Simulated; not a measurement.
# Run report: CH$_{4}$BFSi, molecular dynamics (part 1 of 2)

- system: CH$_{4}$BFSi, SMILES C[SiH]=BF
- method: RKS revPBE-D4/cc-pVDZ

It belongs to a series of runs on one base structure; here: dynamics from the start. Figures and captions count atoms from 1; the log counts them from 0 in places.

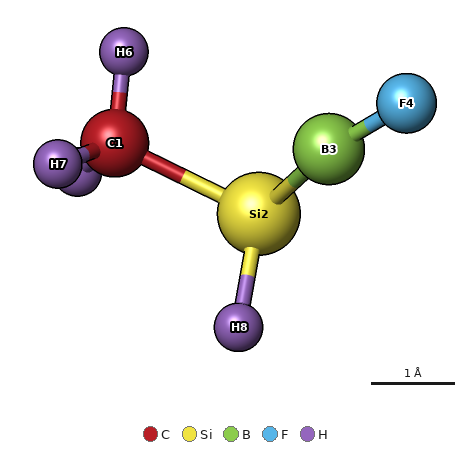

Figure 1. The starting structure (ball-and-stick view, seen at a tilt; atoms are numbered from 1 in the order of the input). Bond lengths as drawn: B–F 1.31 Å, B–Si 1.94 Å, C–H 1.11 Å, C–Si 1.94 Å and H–Si 1.53 Å.

The input
```yaml
crystal:
  periodic: [false, false, false]
  atoms:
    - { symbol: C, position_ang: [0.144817, 1.123801, -0.508812] }
    - { symbol: Si, position_ang: [-0.874948, -0.2149, 0.465826] }
    - { symbol: B, position_ang: [0.055962, -1.89636, 0.237004] }
    - { symbol: F, position_ang: [0.219431, -3.166369, -0.016545] }
    - { symbol: H, position_ang: [-0.435883, 2.069158, -0.487812] }
    - { symbol: H, position_ang: [0.26277, 0.826786, -1.569839] }
    - { symbol: H, position_ang: [1.141539, 1.309124, -0.065777] }
    - { symbol: H, position_ang: [-0.513689, -0.05123, 1.945945] }
basis:
  gaussian: { orbitals: cc-pVDZ }
hamiltonian:
  xc: revpbe
  dispersion: d4
md:
  timestep: 1.0
  n_steps: 150
  ensemble: nve
  temperature: 700.0
  initial_velocities: maxwell_boltzmann
  seed: 169863
```

Machine: 1 thread of Arm Neoverse V1, 24 GiB of memory available, shared host.

Launched with:
```bash
dft run input.yaml --threads 1 --pin off --max-ram 2048MiB --backend cpu --events-out ev --progress --plain --runs-dir out
```

Output
```
Engine: dft, aarch64-unknown-linux-gnu
Functional definition: revPBE
  parameter kappa = 1.245
  parameter beta = 0.06672455060314922
  exchange = pbe_x(kappa = kappa, mu = beta*pi^2/3)
  correlation = pbe_c(beta = beta)
940 factors; their error is unknown
mean field evaluation 1: about -12362.3422 eV, gradient 5.1e1 eV
mean field evaluation 2: about -12332.6106 eV, gradient 1.0e2 eV
mean field evaluation 4: about -12367.5568 eV, gradient 1.9e1 eV
mean field evaluation 8: about -12369.1918 eV, gradient 1.8e-1 eV
mean field evaluation 16: about -12369.1576 eV, gradient 3.6e-4 eV
mean field -12369.15762421 eV, -454.5581585737 hartree, gradient 4.6e-5 eV, S^2 0.000000; 0 other end points of the search recorded, 0 dependent functions left out
the calculation of the forces begins
reference -12369.15766660 eV, -454.5581601313 hartree; 19, 19 occupied and 61, 61 virtual orbitals, 940 factors
md step     0: t =     0.00 fs  T =   700.0 K  F+E_penalty+E_count = -12369.60396821 eV  E_kin = 0.542892 eV  conserved = -12369.06107622 eV  (28 SCF iters)
these checks for a lower state are left out or cut short: starts, cluster_reference, orbital_swaps, neighbouring_geometries, increment
940 factors; their error is unknown
mean field -12369.10381936 eV, -454.5561812819 hartree, gradient 2.1e-5 eV, S^2 0.000000; 0 other end points of the search recorded, 0 dependent functions left out
the calculation of the forces begins
reference -12369.10386153 eV, -454.5561828316 hartree; 19, 19 occupied and 61, 61 virtual orbitals, 940 factors
md step     1: t =     1.00 fs  T =   635.8 K  F+E_penalty+E_count = -12369.54969439 eV  E_kin = 0.493140 eV  conserved = -12369.05655469 eV  (31 SCF iters, 5 dispersion substeps)
[... from here on the SCF iterations and repeated set-up lines of each step are left out, up to the last step ...]
md step     2: t =     2.00 fs  T =   504.9 K  F+E_penalty+E_count = -12369.44264788 eV  E_kin = 0.391573 eV  conserved = -12369.05107473 eV  (31 SCF iters, 5 dispersion substeps)
md step     3: t =     3.00 fs  T =   407.2 K  F+E_penalty+E_count = -12369.36484706 eV  E_kin = 0.315839 eV  conserved = -12369.04900854 eV  (31 SCF iters, 5 dispersion substeps)
md step     4: t =     4.00 fs  T =   385.0 K  F+E_penalty+E_count = -12369.34935137 eV  E_kin = 0.298563 eV  conserved = -12369.05078844 eV  (29 SCF iters, 5 dispersion substeps)
md step     5: t =     5.00 fs  T =   406.3 K  F+E_penalty+E_count = -12369.36977541 eV  E_kin = 0.315072 eV  conserved = -12369.05470312 eV  (30 SCF iters, 5 dispersion substeps)
md step     6: t =     6.00 fs  T =   399.2 K  F+E_penalty+E_count = -12369.36746384 eV  E_kin = 0.309603 eV  conserved = -12369.05786065 eV  (29 SCF iters, 5 dispersion substeps)
md step     7: t =     7.00 fs  T =   321.5 K  F+E_penalty+E_count = -12369.30394719 eV  E_kin = 0.249376 eV  conserved = -12369.05457154 eV  (30 SCF iters, 5 dispersion substeps)
md step     8: t =     8.00 fs  T =   246.1 K  F+E_penalty+E_count = -12369.23782682 eV  E_kin = 0.190880 eV  conserved = -12369.04694646 eV  (30 SCF iters, 5 dispersion substeps)
md step     9: t =     9.00 fs  T =   285.6 K  F+E_penalty+E_count = -12369.27219631 eV  E_kin = 0.221479 eV  conserved = -12369.05071723 eV  (30 SCF iters, 5 dispersion substeps)
md step    10: t =    10.00 fs  T =   381.3 K  F+E_penalty+E_count = -12369.35523634 eV  E_kin = 0.295750 eV  conserved = -12369.05948591 eV  (29 SCF iters, 5 dispersion substeps)
md step    11: t =    11.00 fs  T =   388.8 K  F+E_penalty+E_count = -12369.36045802 eV  E_kin = 0.301544 eV  conserved = -12369.05891367 eV  (30 SCF iters, 5 dispersion substeps)
md step    12: t =    12.00 fs  T =   298.1 K  F+E_penalty+E_count = -12369.28412794 eV  E_kin = 0.231193 eV  conserved = -12369.05293486 eV  (30 SCF iters, 5 dispersion substeps)
md step    13: t =    13.00 fs  T =   206.5 K  F+E_penalty+E_count = -12369.20926163 eV  E_kin = 0.160186 eV  conserved = -12369.04907557 eV  (29 SCF iters, 5 dispersion substeps)
md step    14: t =    14.00 fs  T =   186.7 K  F+E_penalty+E_count = -12369.19440175 eV  E_kin = 0.144783 eV  conserved = -12369.04961861 eV  (31 SCF iters, 5 dispersion substeps)
md step    15: t =    15.00 fs  T =   233.4 K  F+E_penalty+E_count = -12369.23354314 eV  E_kin = 0.181039 eV  conserved = -12369.05250432 eV  (31 SCF iters, 5 dispersion substeps)
md step    16: t =    16.00 fs  T =   291.9 K  F+E_penalty+E_count = -12369.28220412 eV  E_kin = 0.226378 eV  conserved = -12369.05582606 eV  (30 SCF iters, 5 dispersion substeps)
md step    17: t =    17.00 fs  T =   299.6 K  F+E_penalty+E_count = -12369.28995656 eV  E_kin = 0.232337 eV  conserved = -12369.05761963 eV  (30 SCF iters, 5 dispersion substeps)
md step    18: t =    18.00 fs  T =   237.0 K  F+E_penalty+E_count = -12369.23762991 eV  E_kin = 0.183790 eV  conserved = -12369.05384007 eV  (30 SCF iters, 5 dispersion substeps)
md step    19: t =    19.00 fs  T =   182.6 K  F+E_penalty+E_count = -12369.18891943 eV  E_kin = 0.141608 eV  conserved = -12369.04731179 eV  (30 SCF iters, 5 dispersion substeps)
md step    20: t =    20.00 fs  T =   236.2 K  F+E_penalty+E_count = -12369.23351930 eV  E_kin = 0.183166 eV  conserved = -12369.05035306 eV  (31 SCF iters, 5 dispersion substeps)
md step    21: t =    21.00 fs  T =   350.8 K  F+E_penalty+E_count = -12369.32975549 eV  E_kin = 0.272028 eV  conserved = -12369.05772759 eV  (31 SCF iters, 5 dispersion substeps)
md step    22: t =    22.00 fs  T =   404.9 K  F+E_penalty+E_count = -12369.37176857 eV  E_kin = 0.314061 eV  conserved = -12369.05770770 eV  (30 SCF iters, 5 dispersion substeps)
md step    23: t =    23.00 fs  T =   383.6 K  F+E_penalty+E_count = -12369.35068330 eV  E_kin = 0.297467 eV  conserved = -12369.05321595 eV  (31 SCF iters, 5 dispersion substeps)
md step    24: t =    24.00 fs  T =   356.7 K  F+E_penalty+E_count = -12369.32752849 eV  E_kin = 0.276644 eV  conserved = -12369.05088435 eV  (31 SCF iters, 5 dispersion substeps)
md step    25: t =    25.00 fs  T =   369.1 K  F+E_penalty+E_count = -12369.33805449 eV  E_kin = 0.286270 eV  conserved = -12369.05178499 eV  (30 SCF iters, 5 dispersion substeps)
md step    26: t =    26.00 fs  T =   408.6 K  F+E_penalty+E_count = -12369.37057109 eV  E_kin = 0.316917 eV  conserved = -12369.05365445 eV  (30 SCF iters, 5 dispersion substeps)
md step    27: t =    27.00 fs  T =   437.5 K  F+E_penalty+E_count = -12369.39516755 eV  E_kin = 0.339340 eV  conserved = -12369.05582753 eV  (29 SCF iters, 5 dispersion substeps)
md step    28: t =    28.00 fs  T =   415.3 K  F+E_penalty+E_count = -12369.37921021 eV  E_kin = 0.322058 eV  conserved = -12369.05715192 eV  (30 SCF iters, 5 dispersion substeps)
md step    29: t =    29.00 fs  T =   334.1 K  F+E_penalty+E_count = -12369.31237093 eV  E_kin = 0.259132 eV  conserved = -12369.05323930 eV  (30 SCF iters, 5 dispersion substeps)
md step    30: t =    30.00 fs  T =   276.1 K  F+E_penalty+E_count = -12369.26119612 eV  E_kin = 0.214127 eV  conserved = -12369.04706917 eV  (30 SCF iters, 5 dispersion substeps)
md step    31: t =    31.00 fs  T =   331.2 K  F+E_penalty+E_count = -12369.30855564 eV  E_kin = 0.256878 eV  conserved = -12369.05167757 eV  (31 SCF iters, 5 dispersion substeps)
md step    32: t =    32.00 fs  T =   427.8 K  F+E_penalty+E_count = -12369.39108564 eV  E_kin = 0.331818 eV  conserved = -12369.05926747 eV  (29 SCF iters, 5 dispersion substeps)
md step    33: t =    33.00 fs  T =   440.7 K  F+E_penalty+E_count = -12369.39932338 eV  E_kin = 0.341761 eV  conserved = -12369.05756260 eV  (29 SCF iters, 5 dispersion substeps)
md step    34: t =    34.00 fs  T =   380.1 K  F+E_penalty+E_count = -12369.34702143 eV  E_kin = 0.294761 eV  conserved = -12369.05226004 eV  (30 SCF iters, 5 dispersion substeps)
md step    35: t =    35.00 fs  T =   330.7 K  F+E_penalty+E_count = -12369.30717694 eV  E_kin = 0.256461 eV  conserved = -12369.05071560 eV  (29 SCF iters, 5 dispersion substeps)
md step    36: t =    36.00 fs  T =   327.4 K  F+E_penalty+E_count = -12369.30586916 eV  E_kin = 0.253945 eV  conserved = -12369.05192387 eV  (29 SCF iters, 5 dispersion substeps)
md step    37: t =    37.00 fs  T =   352.1 K  F+E_penalty+E_count = -12369.32633439 eV  E_kin = 0.273108 eV  conserved = -12369.05322603 eV  (31 SCF iters, 5 dispersion substeps)
md step    38: t =    38.00 fs  T =   375.0 K  F+E_penalty+E_count = -12369.34568265 eV  E_kin = 0.290829 eV  conserved = -12369.05485395 eV  (29 SCF iters, 5 dispersion substeps)
md step    39: t =    39.00 fs  T =   365.7 K  F+E_penalty+E_count = -12369.33930394 eV  E_kin = 0.283656 eV  conserved = -12369.05564801 eV  (31 SCF iters, 5 dispersion substeps)
md step    40: t =    40.00 fs  T =   321.5 K  F+E_penalty+E_count = -12369.30177127 eV  E_kin = 0.249373 eV  conserved = -12369.05239875 eV  (31 SCF iters, 5 dispersion substeps)
md step    41: t =    41.00 fs  T =   301.1 K  F+E_penalty+E_count = -12369.28284580 eV  E_kin = 0.233548 eV  conserved = -12369.04929775 eV  (31 SCF iters, 5 dispersion substeps)
md step    42: t =    42.00 fs  T =   346.0 K  F+E_penalty+E_count = -12369.32209661 eV  E_kin = 0.268333 eV  conserved = -12369.05376341 eV  (31 SCF iters, 5 dispersion substeps)
md step    43: t =    43.00 fs  T =   389.0 K  F+E_penalty+E_count = -12369.35949015 eV  E_kin = 0.301727 eV  conserved = -12369.05776313 eV  (29 SCF iters, 5 dispersion substeps)
md step    44: t =    44.00 fs  T =   365.6 K  F+E_penalty+E_count = -12369.33813065 eV  E_kin = 0.283529 eV  conserved = -12369.05460154 eV  (30 SCF iters, 5 dispersion substeps)
md step    45: t =    45.00 fs  T =   317.7 K  F+E_penalty+E_count = -12369.29709787 eV  E_kin = 0.246412 eV  conserved = -12369.05068617 eV  (29 SCF iters, 5 dispersion substeps)
md step    46: t =    46.00 fs  T =   308.9 K  F+E_penalty+E_count = -12369.29082214 eV  E_kin = 0.239594 eV  conserved = -12369.05122794 eV  (29 SCF iters, 5 dispersion substeps)
md step    47: t =    47.00 fs  T =   337.3 K  F+E_penalty+E_count = -12369.31476277 eV  E_kin = 0.261587 eV  conserved = -12369.05317574 eV  (29 SCF iters, 5 dispersion substeps)
md step    48: t =    48.00 fs  T =   368.1 K  F+E_penalty+E_count = -12369.33975319 eV  E_kin = 0.285497 eV  conserved = -12369.05425626 eV  (30 SCF iters, 5 dispersion substeps)
md step    49: t =    49.00 fs  T =   375.2 K  F+E_penalty+E_count = -12369.34634736 eV  E_kin = 0.290985 eV  conserved = -12369.05536225 eV  (30 SCF iters, 5 dispersion substeps)
md step    50: t =    50.00 fs  T =   341.0 K  F+E_penalty+E_count = -12369.31974910 eV  E_kin = 0.264496 eV  conserved = -12369.05525321 eV  (29 SCF iters, 5 dispersion substeps)
md step    51: t =    51.00 fs  T =   281.3 K  F+E_penalty+E_count = -12369.26950083 eV  E_kin = 0.218201 eV  conserved = -12369.05129935 eV  (31 SCF iters, 5 dispersion substeps)
md step    52: t =    52.00 fs  T =   265.8 K  F+E_penalty+E_count = -12369.25515588 eV  E_kin = 0.206153 eV  conserved = -12369.04900311 eV  (31 SCF iters, 5 dispersion substeps)
md step    53: t =    53.00 fs  T =   322.7 K  F+E_penalty+E_count = -12369.30484156 eV  E_kin = 0.250288 eV  conserved = -12369.05455345 eV  (29 SCF iters, 5 dispersion substeps)
md step    54: t =    54.00 fs  T =   368.0 K  F+E_penalty+E_count = -12369.34358142 eV  E_kin = 0.285401 eV  conserved = -12369.05818059 eV  (29 SCF iters, 5 dispersion substeps)
md step    55: t =    55.00 fs  T =   344.4 K  F+E_penalty+E_count = -12369.32095782 eV  E_kin = 0.267082 eV  conserved = -12369.05387546 eV  (30 SCF iters, 5 dispersion substeps)
md step    56: t =    56.00 fs  T =   315.8 K  F+E_penalty+E_count = -12369.29470113 eV  E_kin = 0.244928 eV  conserved = -12369.04977288 eV  (31 SCF iters, 5 dispersion substeps)
md step    57: t =    57.00 fs  T =   348.4 K  F+E_penalty+E_count = -12369.32231648 eV  E_kin = 0.270237 eV  conserved = -12369.05207937 eV  (31 SCF iters, 5 dispersion substeps)
md step    58: t =    58.00 fs  T =   410.9 K  F+E_penalty+E_count = -12369.37419291 eV  E_kin = 0.318686 eV  conserved = -12369.05550708 eV  (30 SCF iters, 5 dispersion substeps)
md step    59: t =    59.00 fs  T =   440.9 K  F+E_penalty+E_count = -12369.39822555 eV  E_kin = 0.341942 eV  conserved = -12369.05628326 eV  (31 SCF iters, 5 dispersion substeps)
md step    60: t =    60.00 fs  T =   415.5 K  F+E_penalty+E_count = -12369.37803642 eV  E_kin = 0.322260 eV  conserved = -12369.05577628 eV  (31 SCF iters, 5 dispersion substeps)
md step    61: t =    61.00 fs  T =   347.5 K  F+E_penalty+E_count = -12369.32313365 eV  E_kin = 0.269524 eV  conserved = -12369.05360915 eV  (31 SCF iters, 5 dispersion substeps)
md step    62: t =    62.00 fs  T =   286.3 K  F+E_penalty+E_count = -12369.27169331 eV  E_kin = 0.222048 eV  conserved = -12369.04964537 eV  (30 SCF iters, 5 dispersion substeps)
md step    63: t =    63.00 fs  T =   296.0 K  F+E_penalty+E_count = -12369.27995691 eV  E_kin = 0.229568 eV  conserved = -12369.05038875 eV  (30 SCF iters, 5 dispersion substeps)
md step    64: t =    64.00 fs  T =   357.0 K  F+E_penalty+E_count = -12369.33389928 eV  E_kin = 0.276887 eV  conserved = -12369.05701184 eV  (29 SCF iters, 5 dispersion substeps)
md step    65: t =    65.00 fs  T =   366.5 K  F+E_penalty+E_count = -12369.34273443 eV  E_kin = 0.284237 eV  conserved = -12369.05849698 eV  (30 SCF iters, 5 dispersion substeps)
md step    66: t =    66.00 fs  T =   302.2 K  F+E_penalty+E_count = -12369.28650711 eV  E_kin = 0.234362 eV  conserved = -12369.05214469 eV  (31 SCF iters, 5 dispersion substeps)
md step    67: t =    67.00 fs  T =   261.2 K  F+E_penalty+E_count = -12369.25172116 eV  E_kin = 0.202569 eV  conserved = -12369.04915236 eV  (31 SCF iters, 5 dispersion substeps)
md step    68: t =    68.00 fs  T =   293.8 K  F+E_penalty+E_count = -12369.28107806 eV  E_kin = 0.227842 eV  conserved = -12369.05323620 eV  (30 SCF iters, 5 dispersion substeps)
md step    69: t =    69.00 fs  T =   340.2 K  F+E_penalty+E_count = -12369.31964179 eV  E_kin = 0.263831 eV  conserved = -12369.05581062 eV  (31 SCF iters, 5 dispersion substeps)
md step    70: t =    70.00 fs  T =   347.1 K  F+E_penalty+E_count = -12369.32430086 eV  E_kin = 0.269222 eV  conserved = -12369.05507844 eV  (29 SCF iters, 5 dispersion substeps)
md step    71: t =    71.00 fs  T =   318.3 K  F+E_penalty+E_count = -12369.30072539 eV  E_kin = 0.246896 eV  conserved = -12369.05382892 eV  (30 SCF iters, 5 dispersion substeps)
md step    72: t =    72.00 fs  T =   281.7 K  F+E_penalty+E_count = -12369.27043006 eV  E_kin = 0.218512 eV  conserved = -12369.05191855 eV  (30 SCF iters, 5 dispersion substeps)
md step    73: t =    73.00 fs  T =   279.2 K  F+E_penalty+E_count = -12369.26636629 eV  E_kin = 0.216514 eV  conserved = -12369.04985219 eV  (31 SCF iters, 5 dispersion substeps)
md step    74: t =    74.00 fs  T =   339.4 K  F+E_penalty+E_count = -12369.31588343 eV  E_kin = 0.263242 eV  conserved = -12369.05264169 eV  (31 SCF iters, 5 dispersion substeps)
md step    75: t =    75.00 fs  T =   409.8 K  F+E_penalty+E_count = -12369.37634688 eV  E_kin = 0.317822 eV  conserved = -12369.05852512 eV  (29 SCF iters, 5 dispersion substeps)
md step    76: t =    76.00 fs  T =   400.4 K  F+E_penalty+E_count = -12369.36793108 eV  E_kin = 0.310502 eV  conserved = -12369.05742950 eV  (29 SCF iters, 5 dispersion substeps)
md step    77: t =    77.00 fs  T =   333.0 K  F+E_penalty+E_count = -12369.30831257 eV  E_kin = 0.258240 eV  conserved = -12369.05007248 eV  (30 SCF iters, 5 dispersion substeps)
md step    78: t =    78.00 fs  T =   321.5 K  F+E_penalty+E_count = -12369.29819904 eV  E_kin = 0.249309 eV  conserved = -12369.04888987 eV  (30 SCF iters, 5 dispersion substeps)
md step    79: t =    79.00 fs  T =   390.0 K  F+E_penalty+E_count = -12369.35655347 eV  E_kin = 0.302456 eV  conserved = -12369.05409737 eV  (30 SCF iters, 5 dispersion substeps)
md step    80: t =    80.00 fs  T =   457.7 K  F+E_penalty+E_count = -12369.41157044 eV  E_kin = 0.355010 eV  conserved = -12369.05656084 eV  (29 SCF iters, 5 dispersion substeps)
md step    81: t =    81.00 fs  T =   471.4 K  F+E_penalty+E_count = -12369.42129230 eV  E_kin = 0.365561 eV  conserved = -12369.05573157 eV  (30 SCF iters, 5 dispersion substeps)
md step    82: t =    82.00 fs  T =   438.6 K  F+E_penalty+E_count = -12369.39426840 eV  E_kin = 0.340127 eV  conserved = -12369.05414114 eV  (29 SCF iters, 5 dispersion substeps)
md step    83: t =    83.00 fs  T =   393.6 K  F+E_penalty+E_count = -12369.35707886 eV  E_kin = 0.305266 eV  conserved = -12369.05181299 eV  (29 SCF iters, 5 dispersion substeps)
md step    84: t =    84.00 fs  T =   381.9 K  F+E_penalty+E_count = -12369.34647427 eV  E_kin = 0.296168 eV  conserved = -12369.05030621 eV  (30 SCF iters, 5 dispersion substeps)
md step    85: t =    85.00 fs  T =   421.9 K  F+E_penalty+E_count = -12369.38087646 eV  E_kin = 0.327246 eV  conserved = -12369.05363021 eV  (30 SCF iters, 5 dispersion substeps)
md step    86: t =    86.00 fs  T =   453.4 K  F+E_penalty+E_count = -12369.41045525 eV  E_kin = 0.351617 eV  conserved = -12369.05883783 eV  (29 SCF iters, 5 dispersion substeps)
md step    87: t =    87.00 fs  T =   395.9 K  F+E_penalty+E_count = -12369.36441049 eV  E_kin = 0.307057 eV  conserved = -12369.05735373 eV  (30 SCF iters, 5 dispersion substeps)
md step    88: t =    88.00 fs  T =   283.6 K  F+E_penalty+E_count = -12369.26939787 eV  E_kin = 0.219978 eV  conserved = -12369.04942005 eV  (29 SCF iters, 5 dispersion substeps)
md step    89: t =    89.00 fs  T =   244.3 K  F+E_penalty+E_count = -12369.23726801 eV  E_kin = 0.189498 eV  conserved = -12369.04777032 eV  (30 SCF iters, 5 dispersion substeps)
md step    90: t =    90.00 fs  T =   306.8 K  F+E_penalty+E_count = -12369.29229130 eV  E_kin = 0.237971 eV  conserved = -12369.05432078 eV  (31 SCF iters, 5 dispersion substeps)
md step    91: t =    91.00 fs  T =   367.1 K  F+E_penalty+E_count = -12369.34262555 eV  E_kin = 0.284722 eV  conserved = -12369.05790361 eV  (30 SCF iters, 5 dispersion substeps)
md step    92: t =    92.00 fs  T =   349.5 K  F+E_penalty+E_count = -12369.32763817 eV  E_kin = 0.271093 eV  conserved = -12369.05654470 eV  (31 SCF iters, 5 dispersion substeps)
md step    93: t =    93.00 fs  T =   269.8 K  F+E_penalty+E_count = -12369.26241134 eV  E_kin = 0.209279 eV  conserved = -12369.05313247 eV  (31 SCF iters, 5 dispersion substeps)
md step    94: t =    94.00 fs  T =   194.9 K  F+E_penalty+E_count = -12369.20047938 eV  E_kin = 0.151144 eV  conserved = -12369.04933563 eV  (30 SCF iters, 5 dispersion substeps)
md step    95: t =    95.00 fs  T =   194.2 K  F+E_penalty+E_count = -12369.19935131 eV  E_kin = 0.150577 eV  conserved = -12369.04877401 eV  (30 SCF iters, 5 dispersion substeps)
md step    96: t =    96.00 fs  T =   272.3 K  F+E_penalty+E_count = -12369.26492649 eV  E_kin = 0.211194 eV  conserved = -12369.05373285 eV  (30 SCF iters, 5 dispersion substeps)
md step    97: t =    97.00 fs  T =   342.9 K  F+E_penalty+E_count = -12369.32472790 eV  E_kin = 0.265908 eV  conserved = -12369.05882001 eV  (30 SCF iters, 5 dispersion substeps)
md step    98: t =    98.00 fs  T =   322.7 K  F+E_penalty+E_count = -12369.30733132 eV  E_kin = 0.250269 eV  conserved = -12369.05706189 eV  (29 SCF iters, 5 dispersion substeps)
md step    99: t =    99.00 fs  T =   248.5 K  F+E_penalty+E_count = -12369.24240652 eV  E_kin = 0.192728 eV  conserved = -12369.04967819 eV  (28 SCF iters, 5 dispersion substeps)
md step   100: t =   100.00 fs  T =   240.4 K  F+E_penalty+E_count = -12369.23457383 eV  E_kin = 0.186445 eV  conserved = -12369.04812864 eV  (29 SCF iters, 5 dispersion substeps)
md step   101: t =   101.00 fs  T =   323.7 K  F+E_penalty+E_count = -12369.30559853 eV  E_kin = 0.251011 eV  conserved = -12369.05458705 eV  (30 SCF iters, 5 dispersion substeps)
md step   102: t =   102.00 fs  T =   396.2 K  F+E_penalty+E_count = -12369.36537705 eV  E_kin = 0.307307 eV  conserved = -12369.05807028 eV  (29 SCF iters, 5 dispersion substeps)
md step   103: t =   103.00 fs  T =   387.9 K  F+E_penalty+E_count = -12369.35675871 eV  E_kin = 0.300849 eV  conserved = -12369.05590944 eV  (29 SCF iters, 5 dispersion substeps)
md step   104: t =   104.00 fs  T =   329.5 K  F+E_penalty+E_count = -12369.30715698 eV  E_kin = 0.255523 eV  conserved = -12369.05163380 eV  (29 SCF iters, 5 dispersion substeps)
md step   105: t =   105.00 fs  T =   299.9 K  F+E_penalty+E_count = -12369.28112870 eV  E_kin = 0.232587 eV  conserved = -12369.04854133 eV  (29 SCF iters, 5 dispersion substeps)
```

Time and hardware: the revPBE-D4/cc-pVDZ dynamics run behind this (8 atoms in its input) took 5.1 min of wall time on one thread of Arm Neoverse V1. The machine was shared, and the program was a development build.
